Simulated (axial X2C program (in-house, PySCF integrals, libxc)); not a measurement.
AcSi⁺: relativistic diatomic calculation

AcSi⁺, single determinant with Ω = 2 (not the lowest found). The distance is the PBE0 minimum at charge 1. Computed at this level: expectation values, HF and Kohn-Sham, two-component X2C with atomic mean-field Coulomb and Gaunt terms, Ac dyall-cv3z, Si dyall-v3z (cores contracted) (axial X2C program (in-house, PySCF integrals, libxc)).

Input:
```
{"zs": [89, 14], "q": 1, "bas": ["dyall-cv3z", "dyall-v3z"], "r0": 3.02, "levels": ["PBE0", "HF", "r2SCAN", "TPSSh", "PBE"], "nst": 2}
```

The line is the task of a batch: nuclear charges, charge, bases, the levels to run, a first guess of the distance and further settings. This report covers the levels named above. The log is that of the reference distance, started from orbitals converged before.

Launched within a batch (the task file carries these settings):
```bash
python <driver script> task.json out
```

Log:
```
two-component X2C + atomic mean field  PBE0
basis functions 248  fitting functions 1240  grid points 5083
iter        total energy     max residual
   1     -26021.935624049     9.97e-05
   2     -26021.935624052     7.39e-06
converged
one-electron -35778.03868697  Coulomb 10033.46086875  exact exchange -117.56265725  xc functional -360.09953430  nuclear repulsion 227.44215412  atomic mean-field constant -27.13776841
```

Expectation values by level of theory:

```csv
quantity,PBE0,HF,r2SCAN,TPSSh,PBE
effective field for an electron dipole moment (GV/cm),−5.97,−13.3,−2.86,−3.54,−10.7
field gradient at the first nucleus (a.u.),−3.16,−4.20,−3.42,−3.16,−3.00
field gradient at the second nucleus (a.u.),−0.253,−0.341,−0.210,−0.240,−0.236
"A∥/gI, first nucleus (MHz)",4820,4720,4910,4690,4710
"A∥/gI, second nucleus (MHz)",2.89,1.89,13.7,33.9,4.06
```

Each column comes from one determinant with 2 or more unpaired spinors, which can mix states, in a basis with contracted cores. The levels disagree widely: the effective field runs from −13.3 to −2.86 GV/cm and A∥/gI at the second nucleus runs from 1.89 to 33.9 MHz. They may not all have settled in the same state, and these values aren't reliable properties of the molecule.

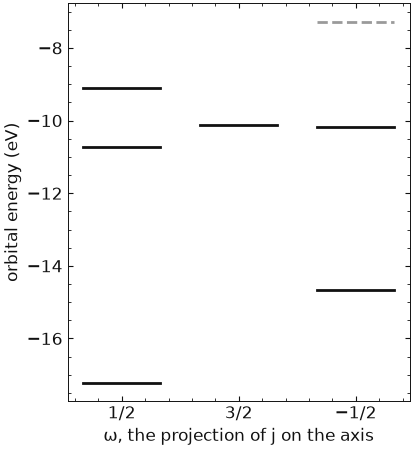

Fig. 1: Orbital energies (PBE0) near the frontier at 2.90 Å, filled (solid) and empty (dashed). The highest filled spinor (1/2; 57 % Ac s, 35 % Ac d) lies at −9.09 eV, the lowest empty one (−1/2; 44 % Si p, 42 % Ac s) at −7.27 eV.

Summary:

- outcome: converged; the levels of theory disagree widely
- hardware: 1 thread of Arm Neoverse N1, 54 GiB of memory available, shared host
- wall time: 15 s
- peak memory: 0.49 GiB
